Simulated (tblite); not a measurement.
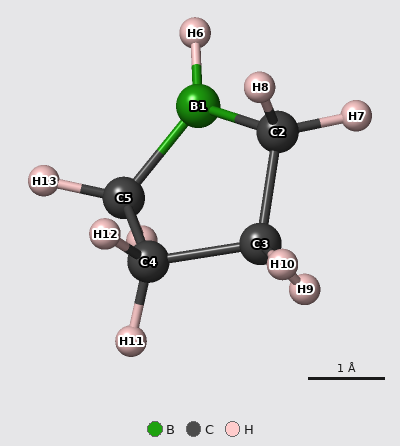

The starting structure (ball-and-stick view, seen at a tilt; atoms are numbered from 1 in the order of the input). Bond lengths as drawn: B–C 1.57 Å, B–H 1.17 Å, C–C 1.53 to 1.54 Å and C–H 1.09 to 1.10 Å.

**Run report: C$_{4}$H$_{9}$B, molecular dynamics (part 1 of 3)**

- system: C$_{4}$H$_{9}$B, SMILES B1CCCC1
- method: GFN2-xTB Langevin dynamics, gas phase (tblite 0.8.0)

### Input file
```
{"job": {"kind": "md", "xc": "GFN2-xTB", "basis": "xTB", "temperature": 200, "steps": 2000, "every": 50}, "charge": 0, "multiplicity": 1}
B     -0.062242     1.405235     0.189869
C     -1.251500     0.456216    -0.213160
C     -0.710489    -0.966187     0.006180
C      0.792020    -0.864579    -0.259702
C      1.209235     0.489668     0.336822
H     -0.112503     2.560127     0.350750
H     -2.203217     0.613828     0.294781
H     -1.456181     0.603205    -1.278930
H     -0.876124    -1.256731     1.045893
H     -1.192623    -1.707471    -0.631803
H      1.342316    -1.704236     0.166902
H      0.971658    -0.854494    -1.336981
H      2.137374     0.860642    -0.098345
H      1.411598     0.364304     1.405559
```

The first line tells a small driver script what to run in tblite; the rest is the geometry in Å.

Command:
```bash
OMP_NUM_THREADS=1 python <driver script> task.json out
```

### What the program printed
```
t/fs     T/K      E/eV
    0.0   154.9   -391.15028
   25.0    73.2   -390.94942
   50.0    80.4   -390.88486
   75.0   208.3   -390.86347
  100.0   202.0   -390.79774
  125.0   197.4   -390.83964
  150.0   247.8   -390.73924
  175.0   252.0   -390.81915
  200.0   237.6   -390.82890
  225.0   280.1   -390.79027
  250.0   266.0   -390.77193
  275.0   172.2   -390.59664
  300.0   299.4   -390.84693
  325.0   266.2   -390.81355
  350.0   237.3   -390.76163
  375.0   194.3   -390.69953
  400.0   198.3   -390.79356
  425.0   255.0   -390.77662
  450.0   201.7   -390.71629
  475.0   193.8   -390.73267
  500.0   157.8   -390.67786
  525.0   304.0   -390.81423
  550.0   156.3   -390.65025
  575.0   240.6   -390.80635
  600.0   179.2   -390.64684
  625.0   230.3   -390.79698
  650.0   224.8   -390.75065
  675.0   261.6   -390.71561
  700.0   244.9   -390.60161
  725.0   337.1   -390.74104
  750.0   174.6   -390.38580
  775.0   271.8   -390.64223
  800.0   329.5   -390.68991
  825.0   260.1   -390.57366
  850.0   226.3   -390.66364
  875.0   201.4   -390.51698
  900.0   185.2   -390.55219
  925.0   182.5   -390.75097
  950.0   216.4   -390.85831
  975.0   164.6   -390.77642
 1000.0   186.1   -390.88530
```

### Trajectory as extended XYZ (Å, eV, eV/Å), 41 frames, from step=0 to step=40
```
14
Properties=species:S:1:pos:R:3:forces:R:3 step=0 time_fs=0.0 energy=-391.15028 temperature=154.9
B    -0.0622    1.4052    0.1899   -0.0037  -0.0050  -0.0025
C    -1.2515    0.4562   -0.2132    0.0057   0.0023   0.0025
C    -0.7105   -0.9662    0.0062   -0.0044  -0.0031   0.0009
C     0.7920   -0.8646   -0.2597    0.0014  -0.0028   0.0076
C     1.2092    0.4897    0.3368   -0.0033   0.0052  -0.0050
H    -0.1125    2.5601    0.3508   -0.0028   0.0065  -0.0014
H    -2.2032    0.6138    0.2948   -0.0032   0.0045   0.0027
H    -1.4562    0.6032   -1.2789    0.0036  -0.0002  -0.0014
H    -0.8761   -1.2567    1.0459   -0.0005  -0.0029   0.0003
H    -1.1926   -1.7075   -0.6318   -0.0040  -0.0051  -0.0054
H     1.3423   -1.7042    0.1669    0.0020   0.0034  -0.0075
H     0.9717   -0.8545   -1.3370   -0.0011  -0.0015   0.0029
H     2.1374    0.8606   -0.0983    0.0065   0.0005  -0.0028
H     1.4116    0.3643    1.4056    0.0036  -0.0017   0.0091
14
Properties=species:S:1:pos:R:3:forces:R:3 step=1 time_fs=25.0 energy=-390.94942 temperature=73.2
B    -0.0662    1.3790    0.1815    0.5238   0.2104   0.0605
C    -1.2678    0.4798   -0.2389    0.4875  -0.8206   0.6890
C    -0.7384   -0.9740    0.0090    0.7047   0.6194  -1.3320
C     0.8069   -0.8680   -0.2541   -0.8977   0.3062  -0.0893
C     1.2449    0.4931    0.3617   -0.3084  -0.0088  -1.1132
H    -0.2091    2.5194    0.3365    0.2347   0.2919   0.0827
H    -2.1574    0.7507    0.3375   -0.0962  -0.4194  -0.1867
H    -1.4879    0.6447   -1.2797   -0.2121  -0.0862  -0.4376
H    -0.9147   -1.2514    1.0056   -0.0961  -0.1218   1.5551
H    -1.1994   -1.7801   -0.5745    0.0603   0.4224  -0.3469
H     1.3585   -1.6889    0.1810    0.0350  -0.3168   0.0380
H     0.9505   -0.8822   -1.3546    0.0961   0.1500   0.6199
H     2.1618    0.8610   -0.1521   -0.5636  -0.1212   0.4312
H     1.4876    0.3871    1.4168    0.0320  -0.1055   0.0293
14
Properties=species:S:1:pos:R:3:forces:R:3 step=2 time_fs=50.0 energy=-390.88486 temperature=80.4
B    -0.0314    1.4590    0.1807   -0.1425  -1.2667   0.0895
C    -1.2427    0.4854   -0.1966   -0.2661  -0.0297   1.0134
C    -0.7067   -0.9308    0.0314   -0.4662  -1.1100  -0.3887
C     0.7808   -0.8982   -0.2707   -0.7163  -0.3076   0.9565
C     1.1910    0.4468    0.3087    0.2197   0.2948  -0.3248
H    -0.0354    2.5866    0.4400   -0.0320   0.1808  -0.0832
H    -2.2364    0.5626    0.3023    0.6719   0.3429  -0.3495
H    -1.4035    0.6040   -1.2509   -0.2324   0.1598  -0.6657
H    -0.9330   -1.3166    1.0149    0.2127   0.4049   0.7257
H    -1.1681   -1.6929   -0.5948   -0.3688   0.1030  -0.4965
H     1.3238   -1.7345    0.1920   -0.1223   0.1738  -0.1618
H     0.8706   -0.9754   -1.3397    0.4488   0.2660  -0.4585
H     2.1341    0.6632   -0.1534    0.6575   0.7532   0.0974
H     1.3490    0.3264    1.3830    0.1360   0.0348   0.0463
14
Properties=species:S:1:pos:R:3:forces:R:3 step=3 time_fs=75.0 energy=-390.86347 temperature=208.3
B    -0.0005    1.3668    0.1923    1.0764   0.2644   0.4480
C    -1.2141    0.4821   -0.1524   -0.9289   1.6136   0.0425
C    -0.8008   -0.9120    0.0146    1.1307  -2.2277   0.4693
C     0.7309   -0.8579   -0.2980   -0.6918  -1.6366   0.5231
C     1.2740    0.4458    0.3034   -0.4282  -0.6607  -0.1685
H     0.0242    2.4923    0.3992   -0.1624   0.6861   0.0222
H    -2.0939    0.7148    0.4238   -0.6115   0.1429   0.1317
H    -1.4478    0.7433   -1.1757   -0.2591  -0.1407  -0.5554
H    -0.9447   -1.2327    1.0668    0.2070   0.2651  -0.2739
H    -1.3525   -1.6889   -0.5609    0.4280   0.6169  -0.0796
H     1.2047   -1.7824    0.0661    0.1058   0.2833   0.1439
H     0.8453   -0.9021   -1.3752    0.0952   0.3930  -0.2507
H     2.1610    0.6902   -0.2682    0.2071   0.4565   0.1824
H     1.5719    0.3307    1.3693   -0.1682  -0.0561  -0.6348
14
Properties=species:S:1:pos:R:3:forces:R:3 step=4 time_fs=100.0 energy=-390.79774 temperature=202.0
B     0.0684    1.4060    0.2436    0.8273  -0.5442  -0.5292
C    -1.2183    0.5984   -0.1198    0.2092  -0.1574  -2.2444
C    -0.8301   -0.8968    0.0414    0.8373   0.0787  -0.1165
C     0.7191   -0.9504   -0.3551   -1.8529   0.7698  -1.0880
C     1.2633    0.3528    0.2703    0.1943   0.2718  -0.7350
H     0.2410    2.5317    0.4483   -0.2266   0.2637   0.0782
H    -2.1037    0.9031    0.3852   -0.7706  -0.1078   0.5186
H    -1.4828    0.8003   -1.2599    0.6137  -0.3627   1.8934
H    -0.9072   -1.1685    1.1093   -0.0320   0.0550  -0.4073
H    -1.4828   -1.5805   -0.5424    0.5762   0.3921   0.2757
H     1.1933   -1.8765   -0.0844    0.1763  -0.1878   0.5069
H     0.7677   -0.9208   -1.4935    0.0354   0.2647   1.2370
H     2.2631    0.6641   -0.1151   -0.7402  -0.2658   0.0501
H     1.4100    0.2478    1.3343    0.1527  -0.4699   0.5604
14
Properties=species:S:1:pos:R:3:forces:R:3 step=5 time_fs=125.0 energy=-390.83964 temperature=197.4
B     0.1706    1.4142    0.2258   -0.0443  -0.7255  -0.0779
C    -1.1819    0.6579   -0.1135    0.1570   0.0528  -2.3308
C    -0.8525   -0.8682    0.0121    0.2296   1.1248  -0.2584
C     0.6259   -0.9429   -0.3625   -0.6669   0.4134  -0.6013
C     1.2527    0.2582    0.3300    0.7300   0.6368  -0.9835
H     0.3489    2.5497    0.4127   -0.0788   0.0247  -0.0276
H    -2.0569    1.0409    0.3785   -0.4146  -0.3020   0.4605
H    -1.4481    0.8618   -1.2571    0.6438  -0.3266   1.9186
H    -0.9166   -1.1823    1.0479   -0.5619  -0.1590   0.0447
H    -1.3822   -1.4920   -0.7009   -0.5642  -0.0631   0.4439
H     1.0049   -1.9023   -0.0982    0.6346  -0.6434   0.3612
H     0.6646   -0.8716   -1.4568    0.3695   0.2417   0.1193
H     2.2731    0.4812   -0.0470   -0.4995  -0.0685   0.0919
H     1.3859    0.0316    1.3660    0.0658  -0.2062   0.8393
14
Properties=species:S:1:pos:R:3:forces:R:3 step=6 time_fs=150.0 energy=-390.73924 temperature=247.8
B     0.2454    1.3245    0.2180   -0.7987   0.5542   0.3412
C    -1.1542    0.7033   -0.0854   -1.2101   1.1545  -1.0350
C    -0.8871   -0.7792   -0.0284    0.1955   0.3727   1.0857
C     0.5662   -0.9302   -0.3957    0.2235  -1.1954   0.9157
C     1.2866    0.1776    0.3479   -0.3059   0.1625   0.8151
H     0.2787    2.4636    0.3159    0.6159   0.7126   0.1275
H    -1.9734    1.0232    0.5922    0.4571  -0.2125  -0.1308
H    -1.5629    1.0803   -1.0903    0.6847  -0.6753   0.9359
H    -0.9638   -1.0229    1.0274   -0.4313  -0.5468   0.1173
H    -1.4923   -1.3742   -0.6531   -0.9161  -0.7510  -0.4220
H     0.9115   -1.9292   -0.1099    0.1829   0.0114  -0.1524
H     0.5756   -0.8455   -1.4399    0.7107   0.2918  -1.5752
H     2.2605    0.4551    0.0119    0.7599  -0.1898  -0.4717
H     1.4259   -0.1554    1.4045   -0.1680   0.3111  -0.5512
14
Properties=species:S:1:pos:R:3:forces:R:3 step=7 time_fs=175.0 energy=-390.81915 temperature=252.0
B     0.3203    1.3918    0.2591   -0.6633  -1.3241  -0.0669
C    -1.1198    0.7495   -0.0285   -0.0139   0.9907   0.8911
C    -0.9484   -0.7857   -0.0417    0.4767   0.5059   1.2420
C     0.5317   -1.0012   -0.4378   -0.1563  -0.1462   0.9808
C     1.2537    0.1352    0.3115    0.3976   0.3558   0.4078
H     0.7243    2.4486    0.4000   -0.1630   0.7560   0.0857
H    -1.9839    1.1192    0.5802    0.6893  -0.5231  -0.0913
H    -1.3852    1.1186   -0.9982   -0.1313  -0.0074  -0.9775
H    -1.0456   -1.1404    1.0146   -0.2726   0.0497  -0.8040
H    -1.7210   -1.1935   -0.6811    0.2232  -0.5628  -0.0326
H     0.9922   -1.9900   -0.1681   -0.7698   0.7154  -0.3896
H     0.5991   -0.8061   -1.4959    0.3453  -0.1742  -0.3867
H     2.2751    0.2851   -0.0434    0.0275  -0.2107   0.0898
H     1.3183   -0.0097    1.4311    0.0107  -0.4249  -0.9485
14
Properties=species:S:1:pos:R:3:forces:R:3 step=8 time_fs=200.0 energy=-390.82890 temperature=237.6
B     0.3843    1.3459    0.3008   -0.3777  -2.1728  -0.2038
C    -1.0963    0.8566   -0.1017    1.1715  -0.4868   2.9785
C    -1.0269   -0.6907   -0.0378    0.5092   0.3726   0.0536
C     0.4672   -1.0261   -0.3963   -1.0255  -0.2793   0.1545
C     1.3242    0.0221    0.3082    0.0819   0.9168   0.0019
H     0.6973    2.3941    0.5220    0.4231   1.3704   0.2772
H    -1.9198    1.2876    0.4922    0.2882  -0.3323   0.1812
H    -1.2903    1.2278   -1.0334   -0.3947   0.5369  -2.7628
H    -1.2139   -1.0373    0.9927    0.0204   0.2157  -0.3344
H    -1.8132   -1.1082   -0.6791    0.5426  -0.2687  -0.0180
H     0.7738   -2.0033   -0.0355   -0.2736  -0.3508  -0.1703
H     0.5852   -0.9999   -1.4818    0.0843   0.1185   0.0935
H     2.3384    0.1061   -0.1532   -0.7679   0.0853   0.2012
H     1.5344   -0.3102    1.3482   -0.2820   0.2745  -0.4524
14
Properties=species:S:1:pos:R:3:forces:R:3 step=9 time_fs=225.0 energy=-390.79027 temperature=280.1
B     0.4957    1.2608    0.3188   -0.0547  -0.5637  -0.1096
C    -0.9472    0.9488   -0.1011    0.0053  -0.2038   0.1272
C    -1.0659   -0.5558   -0.0184   -1.0596  -0.5211  -1.5612
C     0.3333   -1.0716   -0.3537   -1.2217  -0.5200  -0.9897
C     1.2788   -0.0897    0.2608    0.6241   1.0888  -1.6285
H     0.7729    2.2960    0.6328    0.8512   1.3066   0.4424
H    -1.7246    1.4592    0.3970   -0.9478   0.5043   1.0456
H    -1.1053    1.2883   -1.0968    0.1353   0.1081  -1.2829
H    -1.3721   -0.8636    0.9536   -0.1654  -0.2114   0.8576
H    -1.8652   -0.9022   -0.7430    0.8448  -0.0323   0.6752
H     0.4668   -2.0884   -0.0391    0.1608  -0.5616   0.3922
H     0.3933   -1.0973   -1.4402    0.3074   0.1928  -0.2380
H     2.2421   -0.0531   -0.2579   -0.0204   0.0273  -0.1144
H     1.5115   -0.4190    1.2073    0.5407  -0.6140   2.3841
14
Properties=species:S:1:pos:R:3:forces:R:3 step=10 time_fs=250.0 energy=-390.77193 temperature=266.0
B     0.6323    1.2633    0.3301   -2.0797  -1.9802  -0.6695
C    -0.9035    1.0273   -0.1063    0.1964  -0.4504  -0.3491
C    -1.1431   -0.5191    0.0208   -0.3228   1.2297  -0.5122
C     0.2066   -1.1223   -0.3228   -0.3842  -0.1319   0.2748
C     1.3092   -0.1416    0.2113   -1.0658  -1.1837   0.3836
H     1.1685    2.2074    0.4844    0.9176   1.9227   0.4216
H    -1.7712    1.5786    0.2728    0.4510   0.0628   0.1110
H    -0.8268    1.2944   -1.1897   -0.1969  -0.2401   0.4502
H    -1.4270   -0.7400    1.0370   -0.0280  -0.0434   0.4619
H    -1.9583   -0.9186   -0.6294    0.5716   0.4460   0.2881
H     0.1267   -2.1831   -0.0097    0.9859   0.5418   0.1023
H     0.2558   -1.1053   -1.3929    0.2943  -0.1602  -0.7506
H     2.1701   -0.1782   -0.4149    0.6579   0.0110  -0.5882
H     1.6659   -0.4952    1.1728    0.0026  -0.0240   0.3761
14
Properties=species:S:1:pos:R:3:forces:R:3 step=11 time_fs=275.0 energy=-390.59664 temperature=172.2
B     0.6753    1.1795    0.1876   -1.1508   0.1846  -0.3957
C    -0.8699    1.1280   -0.1632   -0.3636  -0.5490  -0.0263
C    -1.1204   -0.4194    0.1033    0.4486   1.0016   1.1670
C     0.1513   -1.1820   -0.3015   -0.6940   0.7659  -0.7570
C     1.2783   -0.2130    0.1951    0.3245  -3.0371   0.8648
H     1.1602    2.0856    0.6175    0.8876   1.4090   0.4253
H    -1.4284    1.7764    0.5848    0.2735  -0.7721  -1.1415
H    -1.1578    1.4424   -1.2365    0.3230  -0.5440   1.7092
H    -1.1715   -0.5724    1.2166   -0.2595   0.3851  -0.7786
H    -2.0222   -0.8119   -0.3149   -0.4913  -0.1363  -0.4305
H     0.0410   -2.2028    0.1225    0.7671   0.6246  -0.3072
H     0.1747   -1.2225   -1.4113    0.1384  -0.2584   0.5494
H     2.2143   -0.3917   -0.3469   -0.1364   0.1435   0.0592
H     1.5024   -0.5866    1.2499   -0.0671   0.7826  -0.9380
14
Properties=species:S:1:pos:R:3:forces:R:3 step=12 time_fs=300.0 energy=-390.84693 temperature=299.4
B     0.7877    1.1871    0.0972   -0.8647  -0.8810  -0.0783
C    -0.7724    1.1249   -0.1111    0.0553  -0.3962   0.3914
C    -1.1881   -0.3578    0.1026    1.1649   0.7310   0.6879
C     0.0842   -1.1651   -0.2677   -1.4492   0.8099  -0.5470
C     1.2318   -0.3011    0.2393    0.6764  -1.4390   1.6609
H     1.3604    2.1503   -0.0301    0.8099   0.7939   0.0792
H    -1.3891    1.8158    0.4598   -0.0684   0.0318  -0.0652
H    -0.8774    1.3867   -1.1676   -0.2961  -0.0427  -0.0492
H    -1.4863   -0.5752    1.1510    0.3148   0.3536  -0.4842
H    -1.9991   -0.6019   -0.5162   -1.1593  -0.4618  -0.8082
H    -0.0744   -2.1430    0.1655    0.6955  -0.3525  -0.0686
H     0.1244   -1.2146   -1.3654    0.0590  -0.2642   0.2364
H     2.1973   -0.6755   -0.1528   -0.3608   0.4102   0.2402
H     1.2235   -0.5660    1.3630    0.4226   0.7069  -1.1952
```

Run time: the tblite run behind this (14 atoms in its input) took 7.5 s of wall time on one thread (processor not recorded).
